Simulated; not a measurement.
# triplet MgNH2F at 6 levels

Aim: a comparison of 6 runs (UHF/STO-3G, UB3LYP/6-31G*, USVWN5/def2-TZVP, UCCSD/def2-TZVP, UCCSD(T)/def2-TZVP) of triplet MgNH2F. 

The calculation is run with an electronic-structure code.

47 further runs of the same task are left out: 47 set aside as unsound or not needed. Runs told in other sessions of the task aren't counted.

## (1) Starting point

MgNH2F: 5 atoms, total charge 0, spin state triplet. As SMILES of the parent species, `[NH2][Mg][F]`. The shape is that of a PBE0-D4/def2-TZVP optimisation. That shape belongs to the parent species and isn't relaxed for this state.

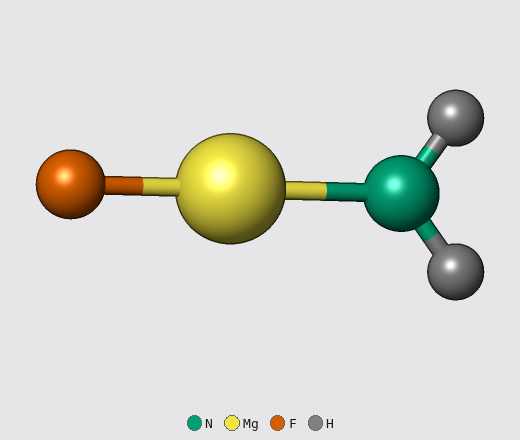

The structure, seen from a chosen angle (nitrogen teal, magnesium yellow, fluorine orange, hydrogen grey).

## (2) A single-point energy at UHF/STO-3G (run 1)

run.yaml reads:

```yaml
basis:
  gaussian:
    orbitals: STO-3G
crystal:
  periodic: [false, false, false]
  atoms:
    - {symbol: "N", position_ang: [-0.550500, 0.605900, -0.218900]}
    - {symbol: Mg, position_ang: [0.668100, -0.744500, 0.240100]}
    - {symbol: F, position_ang: [1.808300, -2.007900, 0.669400]}
    - {symbol: H, position_ang: [-0.549300, 1.554100, 0.125000]}
    - {symbol: H, position_ang: [-1.326800, 0.518800, -0.857000]}
magnetization:
  spin_polarized: true
  initial_magnetization: 2
hamiltonian:
  xc: hf
accuracy: high
output:
  orbitals: {seedname: orbitals}
```

Run with:

```bash
$ dft run run.yaml --threads 1 --pin off --max-ram 2610MiB --events-out events.jsonl --progress --plain --runs-dir runs
```

Standard output:

```text
Warning: RAYON_NUM_THREADS=1 ignored (pool sized by the plan → 1); use --threads N
Functional definition: HF
  name "HF"
  exchange = exact_x
  correlation = 0
362 factors; integrals over basis functions are off by at most 2.2e-7 eV
mean field evaluation 1: about -9517.2083 eV, gradient 1.4e1 eV
mean field evaluation 2: about -9517.2981 eV, gradient 1.4e1 eV
mean field evaluation 4: about -9519.6104 eV, gradient 1.2e0 eV
mean field evaluation 8: about -9519.6313 eV, gradient 2.2e-3 eV
mean field evaluation 16: about -9519.4305 eV, gradient 1.1e-1 eV
mean field evaluation 32: about -9513.6507 eV, gradient 9.6e0 eV
mean field -9519.63131611 eV, -349.8399982293 hartree, gradient 3.4e-8 eV, S^2 2.011101; 2 other end points of the search recorded, 0 dependent functions left out
reference -9519.63131611 eV, -349.8399982293 hartree; 16, 14 occupied and 5, 7 virtual orbitals, 362 factors
Total energy: -9519.63131611 eV, -349.8399982293 hartree
```

It took 0.18 s on 1 thread of Arm Neoverse V2, shared host.

## (3) A single-point energy at UB3LYP/6-31G(d) (spherical functions) (run 2)

input.yaml reads:

```yaml
crystal:
  periodic: [false, false, false]
  atoms:
    - {symbol: "N", position_ang: [-0.550500, 0.605900, -0.218900]}
    - {symbol: Mg, position_ang: [0.668100, -0.744500, 0.240100]}
    - {symbol: F, position_ang: [1.808300, -2.007900, 0.669400]}
    - {symbol: H, position_ang: [-0.549300, 1.554100, 0.125000]}
    - {symbol: H, position_ang: [-1.326800, 0.518800, -0.857000]}
basis:
  gaussian: {orbitals: 6-31G_st_-spherical.json}
hamiltonian: {xc: {name: B3LYP}}
output: {orbitals: {seedname: orbitals}}
accuracy: high
magnetization: {spin_polarized: true, initial_magnetization: 2}
```

The basis set 6-31G* is read from a file made from the Basis Set Exchange's data (not shown).

Run with:

```bash
$ dft run input.yaml --threads 1 --pin off --max-ram 2610MiB --events-out events.jsonl --progress --plain --runs-dir runs
```

Standard output:

```text
Warning: RAYON_NUM_THREADS=1 ignored (pool sized by the plan → 1); use --threads N
Functional definition: B3LYP
  name "B3LYP"
  parameter a0 = 0.2
  parameter ax = 0.72
  parameter ac = 0.81
  exchange = (1 - a0 - ax)*slater_x + ax*b88_x + a0*exact_x
  correlation = (1 - ac)*vwn_rpa_c + ac*lyp_c
991 factors; integrals over basis functions are off by at most 5.1e-9 eV
mean field evaluation 1: about -9677.1805 eV, gradient 3.6e1 eV
mean field evaluation 2: about -9611.1336 eV, gradient 1.3e2 eV
mean field evaluation 4: about -9681.8922 eV, gradient 6.1e0 eV
mean field evaluation 8: about -9682.1685 eV, gradient 4.1e-1 eV
mean field evaluation 16: about -9682.1700 eV, gradient 1.9e-4 eV
mean field -9682.16998738 eV, -355.8131842256 hartree, gradient 8.3e-8 eV, S^2 2.002680; 0 other end points of the search recorded, 0 dependent functions left out
reference -9682.17002227 eV, -355.8131855080 hartree; 16, 14 occupied and 34, 36 virtual orbitals, 991 factors
Total energy: -9682.17002227 eV, -355.8131855080 hartree
```

Run time: 5.7 s. Hardware: 1 thread of Arm Neoverse V2, shared host; peak memory 0.2 GiB.

Runs 3 to 4 aren't shown in full; the table further down has their settings and results.

## (4) A single-point energy at UCCSD/def2-TZVP (run 5)

job.yaml reads:

```yaml
crystal:
  periodic: [false, false, false]
  atoms:
    - {symbol: N, position_ang: [-0.550500, 0.605900, -0.218900]}
    - {symbol: Mg, position_ang: [0.668100, -0.744500, 0.240100]}
    - {symbol: F, position_ang: [1.808300, -2.007900, 0.669400]}
    - {symbol: H, position_ang: [-0.549300, 1.554100, 0.125000]}
    - {symbol: H, position_ang: [-1.326800, 0.518800, -0.857000]}
basis:
  gaussian: {orbitals: def2-TZVP}
magnetization: {spin_polarized: true, initial_magnetization: 2}
correlation: {method: ccsd, frozen_orbitals: {F: 1, H: 0, Mg: 1, "N": 1}}
accuracy: high
scf: {omitted_lower_state_checks: [cluster_reference, increment]}
```

Run with:

```bash
$ dft run job.yaml --threads 1 --pin off --max-ram 2610MiB --events-out events.jsonl --progress --plain --runs-dir runs
```

Standard output, cut to the lines that bear on the results:

```text
Warning: RAYON_NUM_THREADS=1 ignored (pool sized by the plan → 1); use --threads N
[... 2 set-up lines as earlier in the session ...]
[...]
1764 factors; integrals over basis functions are off by at most 1.5e-8 eV
[...]
mean field -9651.94660885 eV, -354.7024955508 hartree, gradient 2.9e-8 eV, S^2 2.008540; 4 other end points of the search recorded, 0 dependent functions left out
3 core orbitals not correlated: weight in the atoms' cores, before any rotation towards them, 1.000 or more for the frozen orbitals, at most 0.000 for the correlated occupied ones
reference -9651.94660885 eV, -354.7024955508 hartree; 13, 11 occupied and 90, 92 virtual orbitals, 1764 factors
second order -17.00858566 eV of doubles, -0.00000000 eV of singles
cycle   1  -17.22309218 eV  change   -2.1e-1 eV  update   8.4e-2
[...]
cycle  27  -17.59227377 eV  change   5.0e-10 eV  update   2.2e-9
Total energy: -9669.53888262 eV, -355.3489996875 hartree
Checks for a lower state left out: cluster_reference, increment
```

Wall time 87 s (1 thread of Arm Neoverse V2, shared host); peak memory 1.9 GiB.

## (5) The energy at UCCSD(T)/def2-TZVP (run 6)

in.yaml reads:

```yaml
crystal:
  periodic: [false, false, false]
  atoms:
    - {symbol: N, position_ang: [-0.550500, 0.605900, -0.218900]}
    - {symbol: Mg, position_ang: [0.668100, -0.744500, 0.240100]}
    - {symbol: F, position_ang: [1.808300, -2.007900, 0.669400]}
    - {symbol: H, position_ang: [-0.549300, 1.554100, 0.125000]}
    - {symbol: H, position_ang: [-1.326800, 0.518800, -0.857000]}
basis:
  gaussian: {orbitals: def2-TZVP}
magnetization: {spin_polarized: true, initial_magnetization: 2}
correlation: {method: ccsd_t, frozen_orbitals: {F: 1, H: 0, Mg: 1, "N": 1}}
accuracy: high
scf: {omitted_lower_state_checks: [cluster_reference, increment]}
```

Run with:

```bash
$ dft run in.yaml --threads 1 --pin off --max-ram 2610MiB --events-out events.jsonl --progress --plain --runs-dir runs
```

Standard output:

```text
Warning: RAYON_NUM_THREADS=1 ignored (pool sized by the plan → 1); use --threads N
[... 13 lines left out ...]
3 core orbitals not correlated: weight in the atoms' cores, before any rotation towards them, 1.000 or more for the frozen orbitals, at most 0.000 for the correlated occupied ones
[... 30 lines left out ...]
Total energy: -9669.95227270 eV, -355.3641914926 hartree
Checks for a lower state left out: cluster_reference, increment
```

Wall time 2.3 min (1 thread of Arm Neoverse V2, shared host); peak memory 1.9 GiB.

## (6) Overview of the runs

| run | level | Cartesian functions | frozen core orbitals | energy (Eh) | ⟨S²⟩ | wall time |
| --- | --- | --- | --- | --- | --- | --- |
| 1 | UHF/STO-3G | no | – | -349.839998 | 2.011 | 0.18 s |
| 2 | UB3LYP/6-31G* (spherical functions) | no | – | -355.813186 | 2.003 | 5.7 s |
| 3 | UB3LYP/6-31G* (Cartesian functions) | yes | – | -355.816840 | 2.003 | 6 s |
| 4 | USVWN5/def2-TZVP | no | – | -353.845530 | 2.002 | 9.3 s |
| 5 | UCCSD/def2-TZVP | no | 3 | -355.349000 | 2.009 | 87 s |
| 6 | UCCSD(T)/def2-TZVP | no | 3 | -355.364191 | 2.009 | 2.3 min |

## (7) What came out

| quantity | value |
| --- | --- |
| run 6: total energy | -355.36419 Eh |
| run 6: correlation energy (3 core orbitals frozen) | -661.7 mEh |
| run 6: (T) correction | -15.19 mEh |
| run 6: ⟨S²⟩ of the reference determinant | 2.009 |
| run 6: T1 diagnostic | 0.014 |

In words: Totals of different functionals can't be ranked against each other. In run 1 the basis is minimal, so the values are rough. All runs together took 4.1 min, the longest 2.3 min.
